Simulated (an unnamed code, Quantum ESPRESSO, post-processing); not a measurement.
# 1T-ZrS2, layer by layer, part 5 of 8

Aim: screening, gap and ionisation potential of 1T-ZrS2 against the number of layers.

Quantum ESPRESSO 7.5; plane-wave DFT, PBE, GBRV ultrasoft pseudopotentials; geometry by the unnamed code with PAW datasets.

So far. Step 7 (Bands along a path, 1 layer: no field): Along this path the valence top lies at Γ and the conduction bottom at M. Step 13 (Electrostatic potential, 2 layers): The slope in the vacuum is 0.100 eV/Å for an applied 0.10 V/Å, as it should be.

**14. Band structure, 2 layers: no field**

n2.f0.bands.in

```
&control
  prefix = 'n2.f0.bands'
  outdir = './out'
  pseudo_dir = './pseudo'
  calculation = 'bands'
  tefield = .true.
  dipfield = .true.
/
&system
  ibrav = 0
  nat = 6
  ntyp = 2
  ecutwfc = 40
  ecutrho = 200
  occupations = 'smearing'
  smearing = 'fd'
  degauss = 0.004
  edir = 3
  emaxpos = 0.97
  eopreg = 0.04
  eamp = 0.0
  nbnd = 28
/
&electrons
  conv_thr = 1e-07
  mixing_beta = 0.4
  electron_maxstep = 120
  mixing_mode = 'local-TF'
/
ATOMIC_SPECIES
  S   32.0600  s_pbe_v1.4.uspp.F.UPF
  Zr  91.2240  zr_pbe_v1.uspp.F.UPF
CELL_PARAMETERS angstrom
  3.64113608580546 -0.00000000000000 -0.00000000000000
  -1.82056804290273 3.15331634894377 -0.00000000000000
  -0.00000000000000 -0.00000000000000 26.60160826030000
ATOMIC_POSITIONS crystal
  S   0.666666666667 0.333333333333 0.337323423138
  Zr  0.000000000000 -0.000000000000 0.392261176571
  S   0.333333333333 0.666666666667 0.447086131264
  S   0.666666666667 0.333333333333 0.552913884468
  Zr  -0.000000000000 0.000000000000 0.607738795492
  S   0.333333333333 0.666666666667 0.662676589067
K_POINTS crystal_b
4
  0.0000000000 0.0000000000 0.0000000000 12
  0.5000000000 0.0000000000 0.0000000000 12
  0.3333333333 0.3333333333 0.0000000000 12
  0.0000000000 0.0000000000 0.0000000000 1
```

Run with:

```console
cp -r out/n2.f0.save out/n2.f0.bands.save
cp out/n2.f0.xml out/n2.f0.bands.xml
OMP_NUM_THREADS=1 mpirun -n 4 pw.x -nk 4 -in n2.f0.bands.in > n2.f0.bands.out
```

What it wrote:

```text
[banner, memory and clock lines left out]
Program PWSCF v.7.5 starts

          URL

     Presently no symmetry can be used with electric field

     Atomic positions and unit cell read from directory:
     ./out/n2.f0.bands.save/

     G-vector sticks info

     bravais-lattice index     =            0
     lattice parameter (alat)  =       6.8807  a.u.
     unit-cell volume          =    2061.1469 (a.u.)^3
     number of atoms/cell      =            6
     number of atomic types    =            2
     number of electrons       =        48.00
     number of Kohn-Sham states=           28
     kinetic-energy cutoff     =      40.0000  Ry
     charge density cutoff     =     200.0000  Ry
     Exchange-correlation= SLA  PW   PBE  PBE
                           (   1   4   3   4   0   0   0)

     celldm(1)=   6.880750  celldm(2)=   0.000000  celldm(3)=   0.000000
     celldm(4)=   0.000000  celldm(5)=   0.000000  celldm(6)=   0.000000

     crystal axes: (cart. coord. in units of alat)
               a(1) = (   1.000000  -0.000000  -0.000000 )
               a(2) = (  -0.500000   0.866025  -0.000000 )
               a(3) = (  -0.000000  -0.000000   7.305854 )

     reciprocal axes: (cart. coord. in units 2 pi/alat)
               b(1) = (  1.000000  0.577350  0.000000 )
               b(2) = (  0.000000  1.154701  0.000000 )
               b(3) = (  0.000000  0.000000  0.136877 )

     PseudoPot. # 1 for S  read from file:
     ./pseudo/s_pbe_v1.4.uspp.F.UPF
     Pseudo is Ultrasoft + core correction, Zval =  6.0
     Generated by new atomic code, or converted to UPF format
     Using radial grid of  907 points,  6 beta functions with:
                l(1) =   0
                l(2) =   0
                l(3) =   1
                l(4) =   1
                l(5) =   2
                l(6) =   2
     Q(r) pseudized with  8 coefficients,  rinner =    1.300   1.300   1.300
                                                       1.300   1.300

     PseudoPot. # 2 for Zr read from file:
     ./pseudo/zr_pbe_v1.uspp.F.UPF
     Pseudo is Ultrasoft + core correction, Zval = 12.0
     Generated by new atomic code, or converted to UPF format
     Using radial grid of  887 points,  6 beta functions with:
                l(1) =   0
                l(2) =   0
                l(3) =   1
                l(4) =   1
                l(5) =   2
                l(6) =   2
     Q(r) pseudized with  6 coefficients,  rinner =    1.200   1.200   1.200
                                                       1.200   1.200

     atomic species   valence    mass     pseudopotential
     S                 6.00    32.06000     S ( 1.00)
     Zr               12.00    91.22400     Zr( 1.00)

     No symmetry found

   Cartesian axes

     site n.     atom                  positions (alat units)
         1        S      tau(   1) = (   0.5000000   0.2886751   2.4644356  )
         2        Zr     tau(   2) = (   0.0000000  -0.0000000   2.8658028  )
         3        S      tau(   3) = (  -0.0000000   0.5773503   3.2663460  )
         4        S      tau(   4) = (   0.5000000   0.2886751   4.0395081  )
         5        Zr     tau(   5) = (  -0.0000000   0.0000000   4.4400508  )
         6        S      tau(   6) = (  -0.0000000   0.5773503   4.8414183  )

     number of k points=    37  Fermi-Dirac smearing, width (Ry)=  0.0040
                       cart. coord. in units 2pi/alat
        k(    1) = (   0.0000000   0.0000000   0.0000000), wk =   0.0540541
        k(    2) = (   0.0416667   0.0240563   0.0000000), wk =   0.0540541
        k(    3) = (   0.0833333   0.0481125   0.0000000), wk =   0.0540541
        k(    4) = (   0.1250000   0.0721688   0.0000000), wk =   0.0540541
        k(    5) = (   0.1666667   0.0962250   0.0000000), wk =   0.0540541
        k(    6) = (   0.2083333   0.1202813   0.0000000), wk =   0.0540541
        k(    7) = (   0.2500000   0.1443376   0.0000000), wk =   0.0540541
        k(    8) = (   0.2916667   0.1683938   0.0000000), wk =   0.0540541
        k(    9) = (   0.3333333   0.1924501   0.0000000), wk =   0.0540541
        k(   10) = (   0.3750000   0.2165064   0.0000000), wk =   0.0540541
        k(   11) = (   0.4166667   0.2405626   0.0000000), wk =   0.0540541
        k(   12) = (   0.4583333   0.2646189   0.0000000), wk =   0.0540541
        k(   13) = (   0.5000000   0.2886751   0.0000000), wk =   0.0540541
        k(   14) = (   0.4861111   0.3127314   0.0000000), wk =   0.0540541
        k(   15) = (   0.4722222   0.3367877   0.0000000), wk =   0.0540541
        k(   16) = (   0.4583333   0.3608439   0.0000000), wk =   0.0540541
        k(   17) = (   0.4444444   0.3849002   0.0000000), wk =   0.0540541
        k(   18) = (   0.4305556   0.4089564   0.0000000), wk =   0.0540541
        k(   19) = (   0.4166667   0.4330127   0.0000000), wk =   0.0540541
        k(   20) = (   0.4027778   0.4570690   0.0000000), wk =   0.0540541
        k(   21) = (   0.3888889   0.4811252   0.0000000), wk =   0.0540541
        k(   22) = (   0.3750000   0.5051815   0.0000000), wk =   0.0540541
        k(   23) = (   0.3611111   0.5292377   0.0000000), wk =   0.0540541
        k(   24) = (   0.3472222   0.5532940   0.0000000), wk =   0.0540541
        k(   25) = (   0.3333333   0.5773503   0.0000000), wk =   0.0540541
        k(   26) = (   0.3055556   0.5292377   0.0000000), wk =   0.0540541
        k(   27) = (   0.2777778   0.4811252   0.0000000), wk =   0.0540541
        k(   28) = (   0.2500000   0.4330127   0.0000000), wk =   0.0540541
        k(   29) = (   0.2222222   0.3849002   0.0000000), wk =   0.0540541
        k(   30) = (   0.1944444   0.3367877   0.0000000), wk =   0.0540541
        k(   31) = (   0.1666667   0.2886751   0.0000000), wk =   0.0540541
        k(   32) = (   0.1388889   0.2405626   0.0000000), wk =   0.0540541
        k(   33) = (   0.1111111   0.1924501   0.0000000), wk =   0.0540541
        k(   34) = (   0.0833333   0.1443376   0.0000000), wk =   0.0540541
        k(   35) = (   0.0555556   0.0962250   0.0000000), wk =   0.0540541
        k(   36) = (   0.0277778   0.0481125   0.0000000), wk =   0.0540541
        k(   37) = (   0.0000000   0.0000000   0.0000000), wk =   0.0540541

     Dense  grid:    98435 G-vectors     FFT dimensions: (  32,  32, 240)

     Smooth grid:    70193 G-vectors     FFT dimensions: (  27,  27, 216)

     The potential is recalculated from file :
     ./out/n2.f0.bands.save/charge-density

     negative rho (up, down):  1.255E-01 0.000E+00

     Adding external electric field

     Computed dipole along edir(3) :
        Dipole               -0.0000 Ry au,         -0.0000 Debye
        Dipole field         -0.0000 Ry au,

[...]
-12.1064 -12.0333 -11.5514 -11.4787  -4.8087  -4.7382  -3.5039  -3.1219
    -2.9265  -2.8101  -2.7513  -2.6263  -1.9318  -1.4637  -1.3070  -1.2799
     0.6144   0.7135   3.0350   3.0416

          k = 0.4861 0.3127 0.0000 (  8832 PWs)   bands (ev):

   -49.2544 -49.2544 -27.4665 -27.4664 -27.2833 -27.2831 -27.2491 -27.2491
   -12.1024 -12.0296 -11.5529 -11.4810  -4.7993  -4.7298  -3.5114  -3.1480
    -2.9202  -2.7928  -2.7458  -2.6214  -1.9249  -1.5056  -1.3183  -1.3115
     0.6447   0.7475   3.0304   3.0364

          k = 0.4722 0.3368 0.0000 (  8832 PWs)   bands (ev):

   -49.2543 -49.2543 -27.4644 -27.4643 -27.2830 -27.2828 -27.2532 -27.2532
   -12.0907 -12.0187 -11.5573 -11.4876  -4.7713  -4.7046  -3.5326  -3.2110
    -2.9022  -2.7549  -2.7300  -2.6072  -1.9057  -1.6214  -1.4251  -1.3268
     0.7285   0.8412   3.0178   3.0218

          k = 0.4583 0.3608 0.0000 (  8839 PWs)   bands (ev):

   -49.2541 -49.2541 -27.4609 -27.4608 -27.2825 -27.2823 -27.2599 -27.2599
   -12.0715 -12.0010 -11.5646 -11.4986  -4.7249  -4.6630  -3.5641  -3.2899
    -2.8739  -2.7148  -2.7053  -2.5855  -1.8781  -1.7904  -1.5807  -1.3552
     0.8501   0.9759   3.0004   3.0013

          k = 0.4444 0.3849 0.0000 (  8841 PWs)   bands (ev):

   -49.2539 -49.2539 -27.4560 -27.4559 -27.2818 -27.2816 -27.2690 -27.2690
   -12.0456 -11.9772 -11.5745 -11.5136  -4.6611  -4.6057  -3.6018  -3.3723
    -2.8381  -2.6814  -2.6740  -2.5595  -1.9908  -1.8515  -1.7597  -1.3985
     0.9942   1.1327   2.9791   2.9813

          k = 0.4306 0.4090 0.0000 (  8809 PWs)   bands (ev):

   -49.2536 -49.2536 -27.4499 -27.4498 -27.2810 -27.2808 -27.2802 -27.2802
   -12.0138 -11.9482 -11.5868 -11.5323  -4.5808  -4.5336  -3.6419  -3.4515
    -2.7996  -2.6628  -2.6396  -2.5312  -2.2016  -1.9614  -1.8107  -1.4578
     1.1503   1.2972   2.9587   2.9609

          k = 0.4167 0.4330 0.0000 (  8811 PWs)   bands (ev):

   -49.2532 -49.2532 -27.4425 -27.4425 -27.2930 -27.2930 -27.2801 -27.2799
   -11.9772 -11.9152 -11.6012 -11.5542  -4.4855  -4.4478  -3.6810  -3.5234
    -2.7768  -2.6774  -2.6084  -2.5005  -2.3894  -2.1264  -1.7921  -1.5336
     1.3121   1.4592   2.9366   2.9407

          k = 0.4028 0.4571 0.0000 (  8833 PWs)   bands (ev):

   -49.2529 -49.2529 -27.4341 -27.4340 -27.3071 -27.3071 -27.2792 -27.2790
   -11.9372 -11.8798 -11.6172 -11.5788  -4.3771  -4.3499  -3.7166  -3.5852
    -2.8386  -2.7549  -2.5841  -2.4755  -2.4662  -2.2342  -1.7838  -1.6251
     1.4757   1.6114   2.9025   2.9033

          k = 0.3889 0.4811 0.0000 (  8827 PWs)   bands (ev):

   -49.2526 -49.2526 -27.4247 -27.4246 -27.3220 -27.3220 -27.2783 -27.2781
   -11.8954 -11.8437 -11.6342 -11.6054  -4.2583  -4.2415  -3.7469  -3.6347
    -3.0073  -2.8978  -2.5384  -2.4622  -2.4305  -2.2731  -1.7884  -1.7299
     1.6375   1.7468   2.8079   2.8578

          k = 0.3750 0.5052 0.0000 (  8805 PWs)   bands (ev):

   -49.2523 -49.2523 -27.4144 -27.4143 -27.3372 -27.3371 -27.2775 -27.2773
   -11.8538 -11.8091 -11.6515 -11.6330  -4.1330  -4.1251  -3.7702  -3.6702
    -3.2024  -3.0710  -2.4736  -2.4252  -2.3978  -2.2695  -1.8447  -1.8045
     1.7926   1.8583   2.7101   2.8100

          k = 0.3611 0.5292 0.0000 (  8823 PWs)   bands (ev):

   -49.2520 -49.2520 -27.4033 -27.4032 -27.3521 -27.3521 -27.2769 -27.2767
   -11.8148 -11.7791 -11.6680 -11.6597  -4.0092  -4.0047  -3.7848  -3.6892
    -3.3906  -3.2433  -2.4110  -2.3751  -2.3723  -2.2471  -1.9655  -1.8273
     1.9299   1.9381   2.6318   2.7679

          k = 0.3472 0.5533 0.0000 (  8801 PWs)   bands (ev):

   -49.2519 -49.2519 -27.3916 -27.3916 -27.3664 -27.3663 -27.2764 -27.2762
   -11.7820 -11.7596 -11.6816 -11.6810  -3.9057  -3.8958  -3.7800  -3.6867
    -3.5588  -3.3889  -2.3752  -2.3576  -2.2982  -2.2196  -2.0873  -1.8484
     1.9820   2.0269   2.5989   2.7079

          k = 0.3333 0.5774 0.0000 (  8823 PWs)   bands (ev):

   -49.2518 -49.2518 -27.3797 -27.3797 -27.3792 -27.3792 -27.2763 -27.2761
   -11.7609 -11.7609 -11.6881 -11.6880  -3.8591  -3.8591  -3.7263  -3.6734
    -3.6734  -3.4563  -2.3578  -2.3578  -2.2182  -2.1955  -2.1955  -1.8576
     1.9944   2.0593   2.6368   2.6368

          k = 0.3056 0.5292 0.0000 (  8803 PWs)   bands (ev):

   -49.2521 -49.2521 -27.4004 -27.4003 -27.3543 -27.3542 -27.2770 -27.2768
   -11.8070 -11.7627 -11.6825 -11.6761  -3.9788  -3.9552  -3.7975  -3.6767
    -3.4444  -3.2739  -2.4219  -2.4087  -2.3602  -2.1729  -2.0109  -1.8146
     1.9652   1.9940   2.4889   2.7305

          k = 0.2778 0.4811 0.0000 (  8823 PWs)   bands (ev):

   -49.2530 -49.2529 -27.4121 -27.4121 -27.3290 -27.3289 -27.2792 -27.2790
   -11.8636 -11.7804 -11.7043 -11.6815  -4.0795  -4.0711  -3.8122  -3.6314
    -3.2000  -3.0100  -2.5527  -2.4863  -2.4383  -2.1910  -1.7973  -1.7003
     1.9020   1.9077   2.3466   2.6034

          k = 0.2500 0.4330 0.0000 (  8833 PWs)   bands (ev):

   -49.2545 -49.2545 -27.4129 -27.4128 -27.3051 -27.3051 -27.2825 -27.2823
   -11.9256 -11.7918 -11.7602 -11.7308  -4.0865  -4.0702  -3.8372  -3.5871
    -3.0174  -2.7900  -2.6305  -2.5174  -2.5002  -2.2448  -1.5738  -1.5392
     1.8112   1.8443   2.2129   2.4691

          k = 0.2222 0.3849 0.0000 (  8831 PWs)   bands (ev):

   -49.2566 -49.2566 -27.4020 -27.4020 -27.2939 -27.2936 -27.2765 -27.2764
   -12.0131 -11.8355 -11.8256 -11.7840  -4.0058  -3.9895  -3.8162  -3.5734
    -3.0142  -2.6898  -2.6601  -2.4557  -2.4190  -2.2794  -1.3531  -1.3448
     1.7103   1.7912   2.0853   2.3323

          k = 0.1944 0.3368 0.0000 (  8799 PWs)   bands (ev):

   -49.2593 -49.2593 -27.3804 -27.3804 -27.2999 -27.2996 -27.2569 -27.2569
   -12.1475 -11.9706 -11.8683 -11.7739  -4.0170  -3.8034  -3.6193  -3.5767
    -3.1936  -2.7564  -2.5894  -2.3404  -2.2395  -2.1961  -1.1570  -1.1293
     1.6321   1.7417   1.9691   2.1896

          k = 0.1667 0.2887 0.0000 (  8807 PWs)   bands (ev):

   -49.2623 -49.2623 -27.3501 -27.3500 -27.3085 -27.3082 -27.2384 -27.2384
   -12.3162 -12.1338 -11.8879 -11.7520  -4.0508  -3.6669  -3.4765  -3.4723
    -3.2492  -2.8925  -2.5163  -2.2735  -1.9933  -1.9652  -1.0169  -0.9132
     1.5950   1.7034   1.8720   2.0417

          k = 0.1389 0.2406 0.0000 (  8777 PWs)   bands (ev):

   -49.2655 -49.2655 -27.3180 -27.3176 -27.3140 -27.3139 -27.2224 -27.2224
   -12.4957 -12.3067 -11.8941 -11.7237  -4.1027  -3.6621  -3.5957  -3.2961
    -3.0078  -2.9745  -2.3711  -2.1865  -1.7004  -1.6613  -0.9663  -0.7278
     1.5920   1.6769   1.7868   1.8932

          k = 0.1111 0.1925 0.0000 (  8739 PWs)   bands (ev):

   -49.2687 -49.2686 -27.3272 -27.3268 -27.2761 -27.2761 -27.2094 -27.2094
   -12.6671 -12.4730 -11.8931 -11.6932  -4.2163  -3.6904  -3.6036  -3.2728
    -2.9412  -2.9287  -2.0136  -1.9523  -1.3856  -1.3278  -1.0221  -0.6075
     1.5975   1.6470   1.6856   1.7429

          k = 0.0833 0.1443 0.0000 (  8733 PWs)   bands (ev):

   -49.2714 -49.2714 -27.3354 -27.3349 -27.2407 -27.2407 -27.1993 -27.1993
   -12.8158 -12.6183 -11.8891 -11.6645  -4.3647  -3.7614  -3.4879  -3.2490
    -2.9609  -2.9468  -1.5532  -1.5316  -1.2050  -1.0389  -0.9946  -0.5719
     1.5503   1.5775   1.5846   1.5911

          k = 0.0556 0.0962 0.0000 (  8705 PWs)   bands (ev):

   -49.2736 -49.2736 -27.3418 -27.3414 -27.2119 -27.2119 -27.1921 -27.1921
   -12.9302 -12.7308 -11.8846 -11.6413  -4.4948  -3.8478  -3.3071  -3.1771
    -3.0146  -2.9885  -1.4432  -1.0976  -1.0001  -0.7692  -0.6997  -0.6028
     1.4039   1.4335   1.4805   1.4954

          k = 0.0278 0.0481 0.0000 (  8693 PWs)   bands (ev):

   -49.2750 -49.2749 -27.3460 -27.3455 -27.1930 -27.1930 -27.1879 -27.1879
   -13.0022 -12.8019 -11.8813 -11.6263  -4.5800  -3.9121  -3.1254  -3.1028
    -3.0555  -3.0260  -1.6548  -0.7495  -0.6223  -0.6017  -0.5514  -0.4785
     1.2891   1.3134   1.3328   1.3547

          k = 0.0000 0.0000 0.0000 (  8633 PWs)   bands (ev):

   -49.2754 -49.2754 -27.3474 -27.3469 -27.1865 -27.1865 -27.1865 -27.1865
   -13.0268 -12.8262 -11.8801 -11.6211  -4.6095  -3.9353  -3.0711  -3.0711
    -3.0407  -3.0407  -1.7523  -0.7285  -0.4998  -0.4998  -0.4009  -0.4009
     1.2458   1.2458   1.2711   1.2711

     XML data file, pseudopotentials, collected wavefunctions

```

This step gave:

* dipole along the normal: 0 e·Å
* valence top, on the run's zero: -0.4009 eV
* conduction bottom, on the run's zero: 0.6144 eV
* gap by band count: 1.015 eV

Band numbers count within the set of bands kept for display. The electronic bands at the labelled points (eV, zero at the highest filled level of the SCF mesh; v1 is the highest filled band, c1 the lowest empty one):

```
point     v4     v3     v2     v1    c1    c2    c3    c4
    Γ  -0.10  -0.10   0.00   0.00  1.65  1.65  1.67  1.67
    M  -1.53  -1.06  -0.91  -0.88  1.02  1.11  3.44  3.44
    K  -1.82  -1.79  -1.79  -1.46  2.40  2.46  3.04  3.04
    Γ  -0.10  -0.10   0.00   0.00  1.65  1.65  1.67  1.67
```

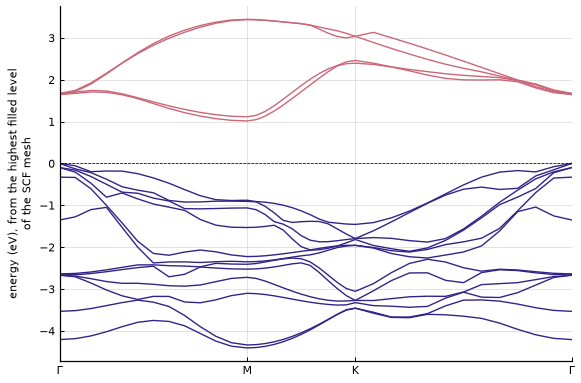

Electronic bands along the path; lines of filled and empty bands in two colours.

Along this path the valence top lies at Γ and the conduction bottom at M.

**15. Polarisability from the dipole between 0 and 0.1 V/A, 2 layers**

Numbers from this step:

| Quantity | Value |
| --- | --- |
| polarisability a cell | 8.733 Å³ |
| sheet polarisability 4πα/A | 9.558 Å |

Table of change of the potential energy, second field less first by z:

```
z (Å)  change of the potential energy, second field less first (eV)
  0.0                                                        -0.425
  2.5                                                        -0.602
  5.0                                                        -0.352
  7.5                                                        -0.112
 10.0                                                       -0.0493
 12.5                                                       -0.0304
 15.0                                                        0.0401
 17.5                                                        0.0538
 20.0                                                         0.194
 22.5                                                         0.443
 25.0                                                         0.693
```

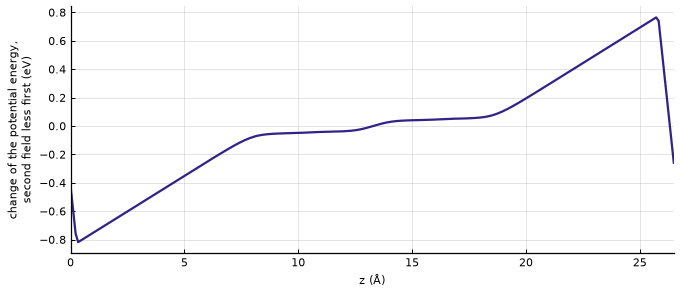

Change of the potential energy, second field less first, plotted against z.

(Part 5 of 8 ends here.)

[Logs are printed without paths, hosts, clocks, repeated set-up lines and the standing remarks that a program may print on its own settings, such as how far it seeks lower states.]

[Hosts, paths, dates, database ids (printed as entryN), source tags and the programs' standing remarks are cut or masked in the printed files.]

[Maps of the electrostatic potential energy from the unnamed code leave out the sawtooth potential of an applied field or a dipole correction, so their vacuum need not be flat; planar profiles and work functions include it.]
